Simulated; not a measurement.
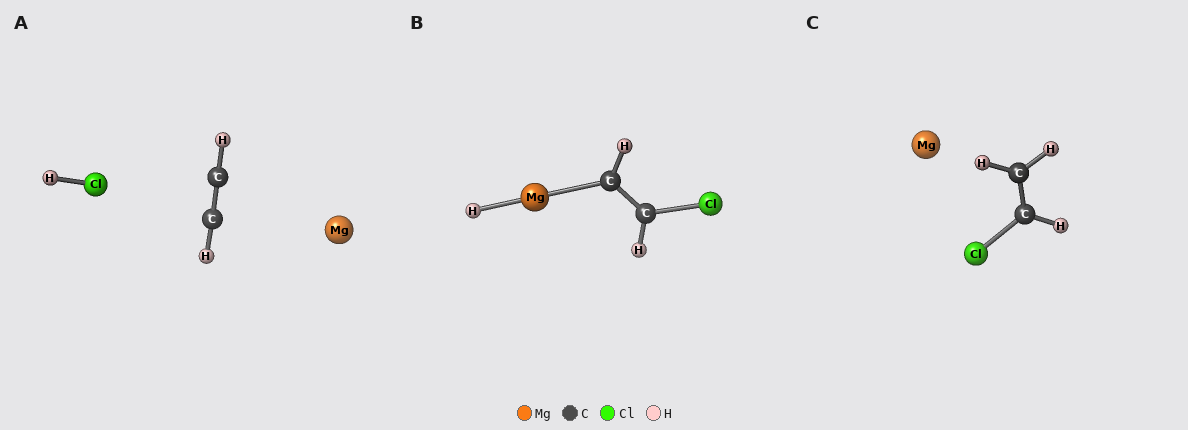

3 stationary structures of one formula. Geometries: PBE-D4/def2-SVP. Electronic energies: PBE-D4/def2-SVP, without zero-point energy. No frequency run is at hand to confirm each as a minimum. Each is one conformer, not always the lowest.

Rank them by energy, lowest first.

C is lowest (C1); B lies 38.5 kJ/mol above it, A lies 177.4 kJ/mol above it.

Timing: 3 timed runs behind this (inputs of 7 atoms) took 18 to 31 s of wall time each, on 2 threads of Arm Neoverse V1. The hosts were shared, so the times are rough. The program was a development build.
